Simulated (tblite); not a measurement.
## Geometry relaxation, with input and output: C$_{5}$H$_{6}$FNSi

C$_{5}$H$_{6}$FNSi, computed with GFN2-xTB geometry optimisation, gas phase (tblite 0.8.0).

It belongs to a series of runs on one base structure; here: constitutional isomer.

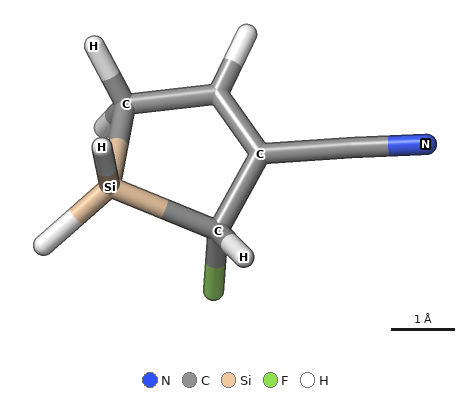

**Figure 1.** The input geometry (stick view, seen at a tilt). Bond lengths as drawn: C–C 1.29 to 1.48 Å, C–F 1.38 Å, C–H 1.10 to 1.11 Å, C–N 1.19 Å, C–Si 1.88 to 1.89 Å and H–Si 1.45 to 1.46 Å.

### The input
```
{"job": {"kind": "relax", "xc": "GFN2-xTB", "basis": "xTB"}, "charge": 0, "multiplicity": 1}
N      3.090600     1.954100     0.308200
C      2.063500     1.373000     0.156700
C      0.813400     0.601100    -0.014600
C     -0.334200     1.171500     0.081400
C     -1.545900     0.333800    -0.099400
Si    -0.787900    -1.359800     0.280200
C      0.898300    -0.824300    -0.344900
F      0.952400    -1.059500    -1.699000
H     -0.458200     2.246200     0.327000
H     -1.967000     0.357500    -1.112700
H     -2.277500     0.580700     0.691000
H     -1.386500    -2.414500    -0.516700
H     -0.775100    -1.609300     1.722400
H      1.713400    -1.350900     0.198400
```

The first line tells a small driver script what to run in tblite; the rest is the geometry in Å.

Command:
```bash
OMP_NUM_THREADS=1 python <driver script> task.json out
```

### What the program printed
```
step      E/eV     max force
  0    -627.32788    5.195
  1    -627.22279   12.838
  2    -627.56298    4.864
  3    -627.71587    2.609
  4    -627.79768    0.475
  5    -627.82021    0.408
  6    -627.86083    0.510
  7    -627.86864    0.214
  8    -627.87433    0.168
  9    -627.87844    0.257
 10    -627.88208    0.244
 11    -627.88415    0.123
 12    -627.88544    0.090
 13    -627.88636    0.099
 14    -627.88719    0.102
 15    -627.88791    0.080
 16    -627.88862    0.079
 17    -627.88952    0.104
 18    -627.89062    0.114
 19    -627.89169    0.101
 20    -627.89244    0.066
 21    -627.89293    0.055
 22    -627.89339    0.063
 23    -627.89398    0.084
 24    -627.89471    0.090
 25    -627.89548    0.077
 26    -627.89622    0.093
 27    -627.89698    0.100
 28    -627.89788    0.084
 29    -627.89900    0.082
 30    -627.90020    0.104
 31    -627.90122    0.107
 32    -627.90210    0.073
 33    -627.90288    0.070
 34    -627.90353    0.066
 35    -627.90411    0.065
 36    -627.90478    0.080
 37    -627.90569    0.089
 38    -627.90696    0.107
 39    -627.90840    0.116
 40    -627.90971    0.103
 41    -627.91103    0.104
 42    -627.91254    0.118
 43    -627.91405    0.117
 44    -627.91544    0.112
 45    -627.91676    0.168
 46    -627.91805    0.099
 47    -627.91910    0.074
 48    -627.91981    0.067
 49    -627.92045    0.070
 50    -627.92092    0.048
 51    -627.92121    0.046
 52    -627.92147    0.046
 53    -627.92166    0.039
 54    -627.92210    0.043
 55    -627.92227    0.041
 56    -627.92250    0.031
 57    -627.92270    0.046
 58    -627.92294    0.052
 59    -627.92316    0.050
 60    -627.92333    0.033
 61    -627.92347    0.034
 62    -627.92357    0.025
 63    -627.92369    0.023
 64    -627.92378    0.021
 65    -627.92389    0.028
 66    -627.92398    0.034
 67    -627.92405    0.028
 68    -627.92412    0.022
 69    -627.92418    0.017
 70    -627.92422    0.014
 71    -627.92425    0.013
 72    -627.92428    0.015
 73    -627.92431    0.016
 74    -627.92434    0.014
 75    -627.92438    0.016
 76    -627.92441    0.017
 77    -627.92444    0.016
 78    -627.92446    0.015
 79    -627.92448    0.011
 80    -627.92449    0.008
```

### Trajectory as extended XYZ (Å, eV, eV/Å), 8 of the 81 frames kept, from step=0 to step=80
```
14
Properties=species:S:1:pos:R:3:forces:R:3 step=0 energy=-627.32788
N     3.0906    1.9541    0.3082   -4.3290  -2.4300  -0.6360
C     2.0635    1.3730    0.1567    2.7120   1.2850   0.3920
C     0.8134    0.6011   -0.0146    5.0450   1.2380  -0.0490
C    -0.3342    1.1715    0.0814   -2.9480   2.5100   0.2200
C    -1.5459    0.3338   -0.0994   -0.3650  -0.3510   0.7250
Si   -0.7879   -1.3598    0.2802   -1.2270  -1.0210   0.2100
C     0.8983   -0.8243   -0.3449    0.3930  -1.2310   0.8750
F     0.9524   -1.0595   -1.6990    0.4860  -0.0230  -0.2690
H    -0.4582    2.2462    0.3270    0.1470  -0.7300  -0.2280
H    -1.9670    0.3575   -1.1127   -0.0300   0.3720   0.4670
H    -2.2775    0.5807    0.6910   -0.0620   0.2110  -0.8100
H    -1.3865   -2.4145   -0.5167    0.0340  -0.1890  -0.0570
H    -0.7751   -1.6093    1.7224    0.0760  -0.0040  -0.0140
H     1.7134   -1.3509    0.1984    0.0690   0.3620  -0.8270
14
Properties=species:S:1:pos:R:3:forces:R:3 step=11 energy=-627.88415
N     3.0498    1.9245    0.3021   -0.0750  -0.0690  -0.0690
C     2.0670    1.3562    0.1303   -0.0340  -0.0160   0.0410
C     0.8620    0.6380   -0.0174    0.0330   0.0430  -0.0280
C    -0.3479    1.2024    0.0933    0.0210   0.0070  -0.0020
C    -1.5511    0.3284   -0.0387    0.0400   0.0180   0.0110
Si   -0.8425   -1.4208    0.2872   -0.0510   0.0400   0.0090
C     0.9028   -0.8478   -0.3004    0.0090   0.0900   0.0300
F     1.0109   -1.0566   -1.6756    0.0040   0.0140   0.0250
H    -0.4688    2.2609    0.2878    0.0150  -0.0730  -0.0410
H    -1.9537    0.4150   -1.0516    0.0220   0.0060   0.0210
H    -2.3422    0.6582    0.6347    0.0190  -0.0150   0.0030
H    -1.3955   -2.4862   -0.5400    0.0460   0.0260   0.0370
H    -0.7794   -1.6495    1.7341   -0.0220  -0.0890  -0.0560
H     1.7881   -1.3232    0.1321   -0.0270   0.0160   0.0190
14
Properties=species:S:1:pos:R:3:forces:R:3 step=23 energy=-627.89398
N     3.0695    1.9047    0.2526    0.0440   0.0180  -0.0230
C     2.0699    1.3588    0.1156   -0.0060   0.0200   0.0100
C     0.8594    0.6548   -0.0095   -0.0210  -0.0340  -0.0230
C    -0.3498    1.2176    0.0927   -0.0130  -0.0220  -0.0240
C    -1.5496    0.3380   -0.0294   -0.0110  -0.0320   0.0260
Si   -0.8510   -1.4178    0.2888    0.0290  -0.0050  -0.0190
C     0.8996   -0.8298   -0.2763   -0.0350  -0.0740   0.0200
F     1.0196   -1.0465   -1.6506    0.0180   0.0040   0.0410
H    -0.4720    2.2781    0.2581   -0.0160   0.0080   0.0040
H    -1.9559    0.4225   -1.0418    0.0110   0.0020   0.0370
H    -2.3391    0.6642    0.6468    0.0030   0.0080   0.0090
H    -1.3672   -2.4882   -0.5547    0.0080   0.0530  -0.0240
H    -0.8101   -1.7490    1.7162   -0.0170   0.0320  -0.0390
H     1.7761   -1.3080    0.1692    0.0070   0.0220   0.0050
14
Properties=species:S:1:pos:R:3:forces:R:3 step=34 energy=-627.90353
N     3.0898    1.8886    0.1364   -0.0140   0.0180   0.0140
C     2.0711    1.3642    0.0738    0.0250   0.0380  -0.0310
C     0.8536    0.6630    0.0043    0.0340  -0.0090  -0.0020
C    -0.3571    1.2215    0.0945    0.0020   0.0040  -0.0330
C    -1.5529    0.3354    0.0044   -0.0150  -0.0330   0.0060
Si   -0.8546   -1.4253    0.2728   -0.0130  -0.0270   0.0040
C     0.9114   -0.8285   -0.2205   -0.0220  -0.0290  -0.0020
F     1.0829   -1.0716   -1.5842    0.0280  -0.0130  -0.0050
H    -0.4944    2.2862    0.2189    0.0350  -0.0010   0.0190
H    -1.9884    0.4264   -0.9938   -0.0300   0.0460   0.0070
H    -2.3195    0.6584    0.7070   -0.0280  -0.0060   0.0130
H    -1.3379   -2.4162   -0.6821    0.0110   0.0070   0.0460
H    -0.8855   -1.8192    1.6842    0.0030   0.0030  -0.0660
H     1.7808   -1.2832    0.2622   -0.0180   0.0010   0.0300
14
Properties=species:S:1:pos:R:3:forces:R:3 step=46 energy=-627.91805
N     3.0656    1.9443   -0.0211   -0.0900  -0.0400   0.0130
C     2.0632    1.3849   -0.0245    0.0430   0.0280  -0.0200
C     0.8545    0.6591   -0.0248    0.0340  -0.0020   0.0600
C    -0.3522    1.2239    0.0857    0.0060  -0.0280  -0.0330
C    -1.5643    0.3499    0.0506    0.0170   0.0230   0.0020
Si   -0.8757   -1.4295    0.1961   -0.0270  -0.0110   0.0210
C     0.9278   -0.8456   -0.1583    0.0060   0.0430  -0.0240
F     1.2771   -1.1794   -1.4661    0.0080   0.0070   0.0350
H    -0.4699    2.2956    0.1895   -0.0010  -0.0740  -0.0240
H    -2.0945    0.5196   -0.8907    0.0220  -0.0080   0.0170
H    -2.2631    0.6339    0.8394    0.0420   0.0040  -0.0030
H    -1.3108   -2.3651   -0.8326   -0.0130   0.0240   0.0020
H    -0.9845   -1.9280    1.5681    0.0070  -0.0110  -0.0120
H     1.7262   -1.2641    0.4666   -0.0530   0.0430  -0.0330
14
Properties=species:S:1:pos:R:3:forces:R:3 step=57 energy=-627.92270
N     3.0435    1.9722   -0.1838    0.0400   0.0170   0.0140
C     2.0565    1.3923   -0.1152   -0.0190   0.0170   0.0090
C     0.8570    0.6584   -0.0329    0.0010  -0.0060   0.0110
C    -0.3481    1.2239    0.0661    0.0000  -0.0030  -0.0120
C    -1.5602    0.3547    0.1032   -0.0180  -0.0010  -0.0040
Si   -0.8898   -1.4356    0.1377   -0.0010   0.0120   0.0010
C     0.9366   -0.8483   -0.0817   -0.0120  -0.0110  -0.0100
F     1.4322   -1.2503   -1.3182    0.0070  -0.0260   0.0180
H    -0.4697    2.2967    0.1154    0.0080   0.0130  -0.0180
H    -2.1717    0.5668   -0.7766   -0.0140  -0.0020  -0.0010
H    -2.1777    0.6166    0.9633   -0.0050  -0.0040   0.0170
H    -1.2853   -2.2595   -0.9970   -0.0060   0.0040  -0.0060
H    -1.0816   -2.0663    1.4428    0.0150  -0.0100   0.0080
H     1.6576   -1.2220    0.6545    0.0050  -0.0010  -0.0280
14
Properties=species:S:1:pos:R:3:forces:R:3 step=69 energy=-627.92418
N     3.0386    1.9846   -0.1688   -0.0020  -0.0050   0.0080
C     2.0546    1.3973   -0.1176    0.0070  -0.0070  -0.0070
C     0.8582    0.6557   -0.0445   -0.0100   0.0120  -0.0010
C    -0.3471    1.2232    0.0468   -0.0110  -0.0020  -0.0070
C    -1.5610    0.3568    0.1104   -0.0040  -0.0030   0.0050
Si   -0.8921   -1.4348    0.1317   -0.0080   0.0040  -0.0140
C     0.9367   -0.8521   -0.0768    0.0010   0.0140   0.0050
F     1.4495   -1.2741   -1.2988    0.0050   0.0020  -0.0020
H    -0.4663    2.2974    0.0757    0.0040   0.0000  -0.0010
H    -2.1983    0.5718   -0.7504    0.0020  -0.0070   0.0010
H    -2.1542    0.6180    0.9885    0.0100  -0.0010   0.0080
H    -1.2975   -2.2355   -1.0169    0.0060  -0.0020   0.0040
H    -1.0698   -2.0922    1.4257   -0.0100   0.0040   0.0050
H     1.6478   -1.2166    0.6729    0.0100  -0.0080  -0.0030
14
Properties=species:S:1:pos:R:3:forces:R:3 step=80 energy=-627.92449
N     3.0420    1.9792   -0.1614   -0.0020   0.0000  -0.0010
C     2.0546    1.3970   -0.1196    0.0050  -0.0060   0.0010
C     0.8567    0.6576   -0.0494    0.0010   0.0010   0.0020
C    -0.3493    1.2241    0.0375   -0.0010   0.0000   0.0000
C    -1.5613    0.3562    0.1140   -0.0020   0.0010   0.0000
Si   -0.8916   -1.4348    0.1287    0.0020  -0.0010  -0.0020
C     0.9379   -0.8503   -0.0753   -0.0030   0.0020   0.0030
F     1.4559   -1.2744   -1.2948   -0.0050  -0.0010   0.0030
H    -0.4687    2.2985    0.0604   -0.0010  -0.0030  -0.0030
H    -2.2115    0.5692   -0.7372    0.0000   0.0050  -0.0030
H    -2.1407    0.6168    1.0014    0.0000  -0.0030   0.0040
H    -1.2915   -2.2324   -1.0237    0.0020  -0.0020  -0.0010
H    -1.0811   -2.0944    1.4203    0.0030   0.0020  -0.0020
H     1.6479   -1.2128    0.6768   -0.0010   0.0030  -0.0030
```

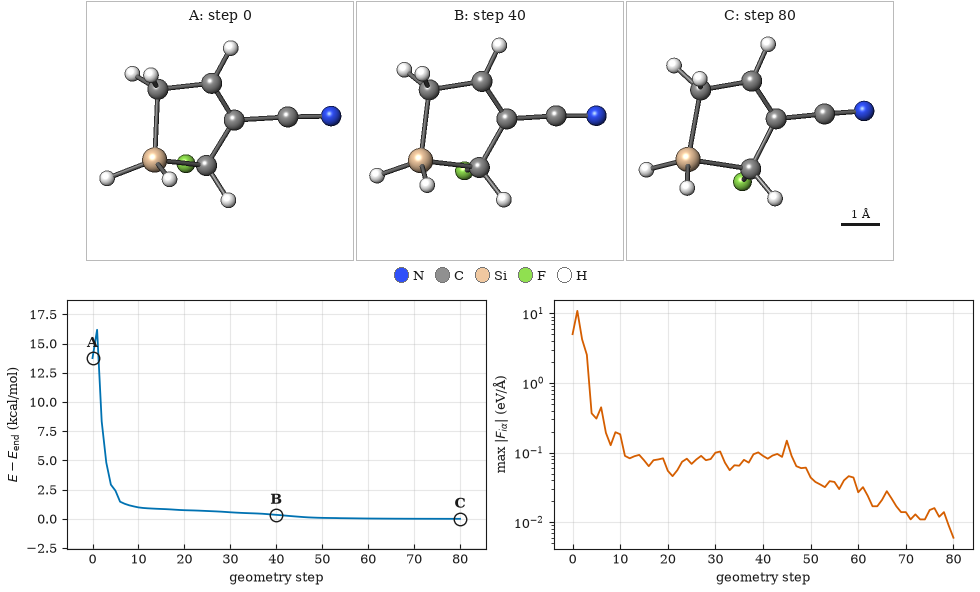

**Figure 2.** Frames of the relaxation (ball-and-stick view, seen at a tilt) above the curves, on which the letters mark them (steps are counted from 0).

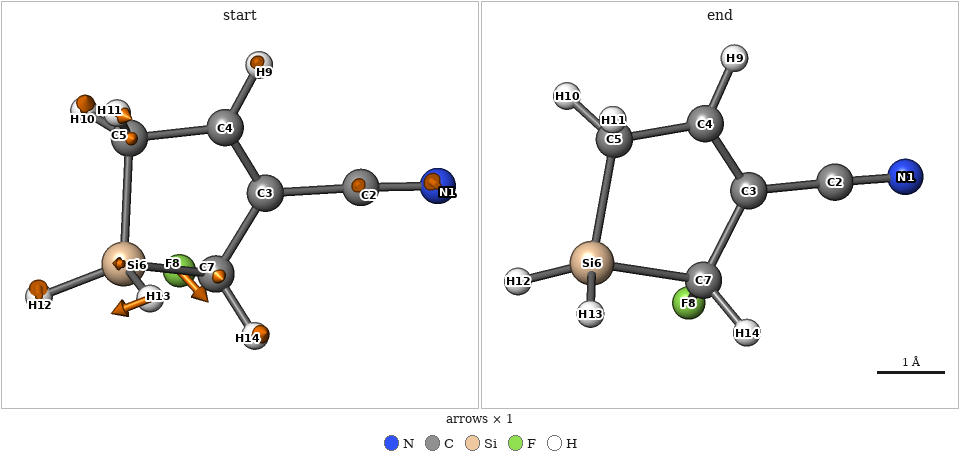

**Figure 3.** Before (left) and after (right) the relaxation, at one scale (ball-and-stick view, seen at a tilt). The orange arrows give the displacements, at true length. The energy falls by 13.8 kcal/mol in 80 geometry steps. The largest force component goes from 5 to 0.006 eV/Å. The atom that moves furthest after the best rigid fit is F8 (0.67 Å). Largest moves by element: F 0.67 Å, H 0.66 Å, N 0.46 Å, C 0.27 Å, Si 0.21 Å. Distances before and after: C2–C3 1.479 → 1.409 Å, Si6–C7 1.876 → 1.931 Å, C3–C4 1.285 → 1.335 Å, C3–C7 1.466 → 1.510 Å. Among the angles that change: H10–C5–H11 113.7° → 105.7°, F8–C7–H14 111.8° → 105.0°, C4–C5–Si6 98.8° → 105.1°. (Atoms are counted from 1 in the order of the input.)

### Key numbers

```json
{"quantity": "outcome", "value": "converged"}
{"quantity": "total energy", "value": "−627.9245 eV"}
{"quantity": "hardware", "value": "1 CPU thread, shared host"}
{"quantity": "wall time", "value": "0.9 s"}
{"quantity": "peak memory", "value": "0.18 GiB"}
```

Hardware: one thread of Arm Neoverse N1. The machine was shared with other jobs.
